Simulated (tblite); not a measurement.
C6H11PSi: geometry relaxation (part 2 of 2)

C6H11PSi, SMILES C#CP(C=C)[SiH](C)C; GFN2-xTB geometry optimisation, gas phase (tblite 0.8.0). 

Geometry of the input (Å):
```
C  1.9467  2.3620  1.1547
C  1.4265  1.2534  1.1155
P  0.6704  -0.3930  1.0650
C  1.9074  -1.5604  0.4409
C  2.8770  -1.0705  -0.3321
Si -1.1074  -0.2696  -0.2721
C  -1.6638  1.5141  -0.2124
C  -2.5095  -1.2931  0.3726
H  2.3765  3.3296  1.1657
H  1.8851  -2.6336  0.7021
H  3.6611  -1.7048  -0.7511
H  2.8642  -0.0163  -0.5638
H  -0.7827  -0.6635  -1.6427
H  -1.5593  1.9235  -1.2372
H  -0.9835  2.1405  0.4137
H  -2.6943  1.5983  0.2011
H  -3.1608  -1.5617  -0.4934
H  -3.0842  -0.7141  1.0988
H  -2.0792  -2.2313  0.7974
```

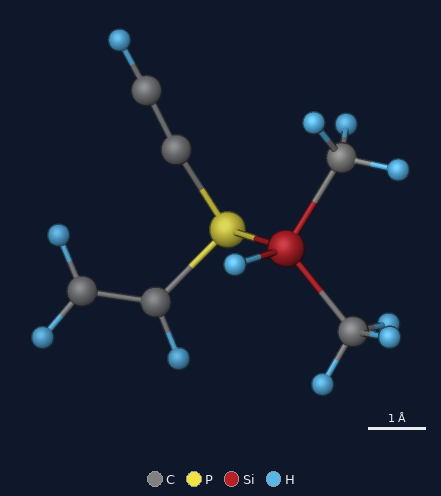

Fig. 1: The geometry at step 141 of the log (ball-and-stick view, seen at a tilt).

Trajectory as extended XYZ, continued
```
19
Properties=species:S:1:pos:R:3:forces:R:3 step=60 energy=-614.26305
C     1.9229    2.3294    1.0413   -0.0130  -0.0120  -0.0220
C     1.4087    1.2403    1.0471    0.0000  -0.0380   0.0120
P     0.6500   -0.3214    1.3402   -0.0040   0.0560  -0.0440
C     1.7131   -1.4073    0.3585   -0.0200   0.0370  -0.0100
C     2.8576   -1.0861   -0.2243   -0.0240  -0.0240   0.0370
Si   -1.0216   -0.1985   -0.1975    0.0300   0.0440  -0.0120
C    -1.6697    1.5959   -0.2614    0.0110  -0.0250   0.0120
C    -2.3661   -1.4101    0.3975    0.0330   0.0080  -0.0030
H     2.3694    3.2795    0.9636   -0.0180  -0.0550  -0.0030
H     1.3293   -2.4194    0.3051    0.0200  -0.0390   0.0130
H     3.4340   -1.8143   -0.7705    0.0360   0.0030  -0.0170
H     3.2541   -0.0863   -0.1728    0.0170   0.0150   0.0090
H    -0.5683   -0.6083   -1.5425   -0.0090   0.0100  -0.0110
H    -1.6071    2.0062   -1.2650   -0.0020  -0.0260   0.0340
H    -1.0795    2.2343    0.3910   -0.0580   0.0170  -0.0170
H    -2.7072    1.6515    0.0538    0.0240   0.0140   0.0020
H    -3.1556   -1.5021   -0.3418   -0.0110   0.0240   0.0380
H    -2.8103   -1.0705    1.3291   -0.0270  -0.0090  -0.0140
H    -1.9634   -2.4036    0.5715    0.0170   0.0030  -0.0060
19
Properties=species:S:1:pos:R:3:forces:R:3 step=80 energy=-614.27306
C     1.9408    2.3197    0.9771   -0.0030  -0.0070  -0.0030
C     1.4268    1.2313    0.9961    0.0030   0.0120  -0.0020
P     0.6437   -0.3140    1.2834   -0.0100   0.0060  -0.0040
C     1.7151   -1.4183    0.3333    0.0040  -0.0140   0.0090
C     2.9202   -1.1354   -0.1375    0.0040   0.0060  -0.0090
Si   -1.0387   -0.1545   -0.2301   -0.0040  -0.0190  -0.0160
C    -1.7433    1.6174   -0.2513   -0.0030  -0.0010   0.0050
C    -2.3353   -1.4013    0.3976   -0.0030   0.0000  -0.0010
H     2.3944    3.2647    0.9005    0.0070  -0.0040  -0.0150
H     1.3056   -2.4173    0.2296   -0.0110   0.0050   0.0050
H     3.5124   -1.8707   -0.6586    0.0020   0.0050   0.0070
H     3.3533   -0.1551   -0.0256   -0.0060   0.0050   0.0040
H    -0.6345   -0.5280   -1.6011    0.0100   0.0030  -0.0010
H    -1.6848    2.0467   -1.2462    0.0040   0.0050   0.0020
H    -1.1947    2.2719    0.4190    0.0060  -0.0030   0.0150
H    -2.7859    1.6279    0.0492   -0.0060  -0.0010   0.0080
H    -3.2040   -1.4303   -0.2526    0.0150   0.0070   0.0010
H    -2.6769   -1.1398    1.3960    0.0040  -0.0090  -0.0080
H    -1.9240   -2.4057    0.4442   -0.0140   0.0030   0.0030
19
Properties=species:S:1:pos:R:3:forces:R:3 step=100 energy=-614.27657
C     1.9764    2.3165    0.8710   -0.0100   0.0050   0.0020
C     1.4265    1.2480    0.9374    0.0080   0.0040   0.0050
P     0.6280   -0.2808    1.2678    0.0050  -0.0040   0.0010
C     1.7043   -1.4099    0.3528    0.0060  -0.0010  -0.0030
C     2.9324   -1.1451   -0.0660    0.0150  -0.0060   0.0040
Si   -1.0443   -0.1466   -0.2552    0.0030   0.0030   0.0060
C    -1.7729    1.6140   -0.2039   -0.0010   0.0040   0.0060
C    -2.3272   -1.4117    0.3631   -0.0020  -0.0090  -0.0090
H     2.4527    3.2463    0.7559    0.0040   0.0020  -0.0100
H     1.2736   -2.3961    0.2211    0.0030  -0.0080   0.0090
H     3.5365   -1.8801   -0.5728   -0.0130  -0.0210   0.0030
H     3.3771   -0.1753    0.0822    0.0010   0.0200  -0.0100
H    -0.6313   -0.4809   -1.6340   -0.0160   0.0070   0.0130
H    -1.7000    2.1005   -1.1710   -0.0080  -0.0050   0.0050
H    -1.2464    2.2363    0.5136   -0.0040   0.0010   0.0080
H    -2.8206    1.5905    0.0781   -0.0030   0.0220  -0.0120
H    -3.2337   -1.3828   -0.2331    0.0140   0.0040  -0.0130
H    -2.6035   -1.2094    1.3950    0.0020  -0.0040  -0.0060
H    -1.9373   -2.4242    0.3208   -0.0050  -0.0130   0.0030
19
Properties=species:S:1:pos:R:3:forces:R:3 step=121 energy=-614.28142
C     2.0113    2.3107    0.6988    0.0080   0.0670  -0.0100
C     1.4308    1.2705    0.8633   -0.0200  -0.0960  -0.0040
P     0.6316   -0.2395    1.2774    0.0030   0.0240   0.0010
C     1.7165   -1.4106    0.4252   -0.0150   0.0160   0.0100
C     2.9449   -1.1607   -0.0036   -0.0210  -0.0060   0.0070
Si   -1.0509   -0.1222   -0.2364    0.0030   0.0020   0.0010
C    -1.8016    1.6252   -0.1006   -0.0220   0.0000   0.0120
C    -2.3278   -1.4376    0.2874    0.0280   0.0160  -0.0070
H     2.5007    3.2193    0.5014    0.0060   0.0140   0.0100
H     1.2963   -2.4082    0.3602    0.0120   0.0000  -0.0030
H     3.5568   -1.9246   -0.4558   -0.0040  -0.0020  -0.0050
H     3.3776   -0.1768    0.0793   -0.0050  -0.0250  -0.0100
H    -0.6441   -0.3711   -1.6336    0.0110  -0.0150  -0.0070
H    -1.6693    2.1860   -1.0197    0.0120  -0.0060  -0.0100
H    -1.3336    2.1952    0.6962    0.0000  -0.0010   0.0190
H    -2.8660    1.5763    0.1036   -0.0210   0.0140   0.0010
H    -3.2318   -1.3520   -0.3066   -0.0040  -0.0020  -0.0150
H    -2.6081   -1.3267    1.3313    0.0170   0.0080   0.0030
H    -1.9430   -2.4440    0.1549    0.0100  -0.0090   0.0060
19
Properties=species:S:1:pos:R:3:forces:R:3 step=141 energy=-614.29285
C     2.0053    2.3681    0.4608   -0.0100  -0.0100   0.0120
C     1.4856    1.3169    0.7311    0.0020   0.0090   0.0050
P     0.6506   -0.1190    1.3051    0.0280   0.0000  -0.0160
C     1.6624   -1.4239    0.5654    0.0020   0.0380   0.0100
C     2.8733   -1.2793    0.0472   -0.0400  -0.0110   0.0010
Si   -1.0128   -0.0351   -0.2268    0.0070   0.0020  -0.0010
C    -1.8645    1.6475    0.0548   -0.0020  -0.0080   0.0000
C    -2.2084   -1.4636    0.1651   -0.0030  -0.0160   0.0010
H     2.4613    3.2710    0.1769    0.0340  -0.0020  -0.0010
H     1.2108   -2.4054    0.6539    0.0020  -0.0140  -0.0140
H     3.4330   -2.1187   -0.3330    0.0020   0.0010   0.0060
H     3.3421   -0.3119   -0.0225    0.0020   0.0120  -0.0030
H    -0.5652   -0.1604   -1.6279   -0.0080   0.0140  -0.0090
H    -1.5828    2.3646   -0.7092    0.0060  -0.0100  -0.0040
H    -1.5778    2.0707    1.0139   -0.0260  -0.0090   0.0030
H    -2.9458    1.5527    0.0381    0.0150   0.0090  -0.0090
H    -3.1117   -1.3747   -0.4297   -0.0110  -0.0120   0.0100
H    -2.4976   -1.4584    1.2125   -0.0060  -0.0100  -0.0050
H    -1.7676   -2.4320   -0.0529    0.0060   0.0190   0.0160
19
Properties=species:S:1:pos:R:3:forces:R:3 step=161 energy=-614.30843
C     2.1732    2.3672    0.3173    0.0150   0.0290  -0.0030
C     1.5556    1.3801    0.6202   -0.0270  -0.0370   0.0010
P     0.6381    0.0233    1.2552    0.0270   0.0180  -0.0130
C     1.5867   -1.3698    0.6044   -0.0010   0.0160   0.0270
C     2.8161   -1.3269    0.1129   -0.0210  -0.0180  -0.0020
Si   -1.0461    0.0425   -0.2516    0.0050  -0.0170  -0.0090
C    -1.9980    1.6444    0.1332   -0.0310   0.0230   0.0030
C    -2.0880   -1.5074    0.1227    0.0070   0.0040  -0.0190
H     2.7123    3.2140    0.0050    0.0040  -0.0110  -0.0030
H     1.0776   -2.3172    0.7404    0.0220  -0.0240   0.0080
H     3.3392   -2.2221   -0.1815    0.0020  -0.0080  -0.0440
H     3.3394   -0.3948   -0.0173    0.0090   0.0230   0.0260
H    -0.6548    0.0204   -1.6756    0.0050   0.0020   0.0150
H    -1.5250    2.4868   -0.3627   -0.0310   0.0110   0.0160
H    -1.9929    1.8533    1.2013   -0.0440  -0.0190  -0.0600
H    -3.0321    1.5961   -0.1999    0.0900   0.0020   0.0260
H    -3.0361   -1.4762   -0.4028   -0.0170   0.0000  -0.0170
H    -2.3016   -1.5905    1.1834   -0.0120  -0.0020   0.0510
H    -1.5735   -2.4140   -0.1818   -0.0030   0.0080  -0.0020
19
Properties=species:S:1:pos:R:3:forces:R:3 step=181 energy=-614.31665
C     2.2347    2.3468    0.3098    0.0280   0.0490  -0.0150
C     1.5819    1.3888    0.6314   -0.0170  -0.0380  -0.0070
P     0.6478    0.0580    1.2966   -0.0030  -0.0150  -0.0140
C     1.5712   -1.3576    0.6507    0.0010   0.0090   0.0060
C     2.7493   -1.3224    0.0472    0.0000  -0.0080  -0.0060
Si   -1.0292    0.0623   -0.2256    0.0050  -0.0200   0.0350
C    -2.0268    1.6404    0.1425   -0.0330  -0.0110   0.0060
C    -2.0531   -1.5074    0.1257    0.0040   0.0060   0.0090
H     2.8014    3.1692   -0.0202   -0.0190  -0.0210   0.0070
H     1.0949   -2.3060    0.8697   -0.0190  -0.0150   0.0080
H     3.2584   -2.2203   -0.2644   -0.0100  -0.0020  -0.0020
H     3.2426   -0.3887   -0.1610    0.0350   0.0350   0.0000
H    -0.6033    0.0475   -1.6387    0.0030   0.0110   0.0000
H    -1.4810    2.5274   -0.1654   -0.0130  -0.0240  -0.0080
H    -2.2281    1.7360    1.2064   -0.0020  -0.0100  -0.0080
H    -2.9813    1.6333   -0.3752    0.0340   0.0190  -0.0060
H    -2.9543   -1.5359   -0.4786    0.0110   0.0240   0.0100
H    -2.3524   -1.5579    1.1699    0.0060   0.0020  -0.0250
H    -1.4823   -2.4044   -0.0979   -0.0130   0.0100   0.0080
19
Properties=species:S:1:pos:R:3:forces:R:3 step=201 energy=-614.31909
C     2.2495    2.3428    0.2862   -0.0050  -0.0060  -0.0010
C     1.5953    1.3881    0.6162   -0.0010   0.0010   0.0030
P     0.6641    0.0639    1.2987    0.0010   0.0020  -0.0010
C     1.5796   -1.3529    0.6449    0.0020  -0.0020   0.0020
C     2.7692   -1.3219    0.0634   -0.0030  -0.0020  -0.0040
Si   -1.0213    0.0642   -0.2120   -0.0040  -0.0020  -0.0040
C    -2.0497    1.6245    0.1432    0.0050   0.0110   0.0080
C    -2.0585   -1.4960    0.1329    0.0000  -0.0020   0.0040
H     2.8171    3.1588   -0.0555   -0.0040   0.0050  -0.0010
H     1.0857   -2.2986    0.8386   -0.0010   0.0010  -0.0040
H     3.2672   -2.2219   -0.2602    0.0030   0.0010   0.0050
H     3.2835   -0.3920   -0.1150   -0.0010   0.0000   0.0000
H    -0.5872    0.0609   -1.6230   -0.0030  -0.0030   0.0000
H    -1.4975    2.5222   -0.1168    0.0000  -0.0010   0.0030
H    -2.3085    1.6928    1.1964   -0.0010  -0.0020  -0.0060
H    -2.9736    1.6234   -0.4262    0.0110   0.0030  -0.0020
H    -2.9760   -1.4857   -0.4464    0.0020  -0.0040  -0.0010
H    -2.3321   -1.5624    1.1824    0.0040  -0.0020   0.0010
H    -1.5166   -2.4009   -0.1250   -0.0050   0.0020  -0.0010
19
Properties=species:S:1:pos:R:3:forces:R:3 step=221 energy=-614.32068
C     2.2053    2.3496    0.2686    0.0040   0.0060   0.0010
C     1.5764    1.3823    0.6101   -0.0040  -0.0050   0.0000
P     0.6634    0.0464    1.2941    0.0020  -0.0010   0.0010
C     1.5907   -1.3600    0.6353    0.0010   0.0010  -0.0020
C     2.7854   -1.3172    0.0650    0.0000  -0.0010  -0.0010
Si   -1.0253    0.0485   -0.2122   -0.0010  -0.0010   0.0030
C    -2.0193    1.6314    0.1406    0.0000  -0.0020   0.0030
C    -2.0769   -1.4980    0.1505   -0.0030   0.0000  -0.0020
H     2.7535    3.1767   -0.0781   -0.0010   0.0010   0.0000
H     1.1000   -2.3098    0.8161    0.0010   0.0000   0.0000
H     3.2927   -2.2115   -0.2598    0.0000  -0.0010   0.0000
H     3.2956   -0.3829   -0.1017   -0.0020   0.0010   0.0020
H    -0.5992    0.0298   -1.6255    0.0000  -0.0010   0.0010
H    -1.4044    2.5144   -0.0021    0.0030   0.0050  -0.0040
H    -2.3815    1.6461    1.1646    0.0000   0.0000   0.0050
H    -2.8791    1.7124   -0.5161    0.0000  -0.0020  -0.0050
H    -3.0058   -1.4748   -0.4097   -0.0040   0.0010  -0.0020
H    -2.3288   -1.5654    1.2053    0.0010   0.0030   0.0030
H    -1.5525   -2.4086   -0.1222    0.0030  -0.0030  -0.0010
```

Results in brief

| quantity | value |
| --- | --- |
| outcome | converged |
| total energy | −614.3207 eV |
| hardware | 1 CPU thread, shared host |
| wall time | 3.5 s |
| peak memory | 0.18 GiB |

Hardware used: one thread of Arm Neoverse N1. The machine was shared with other jobs.
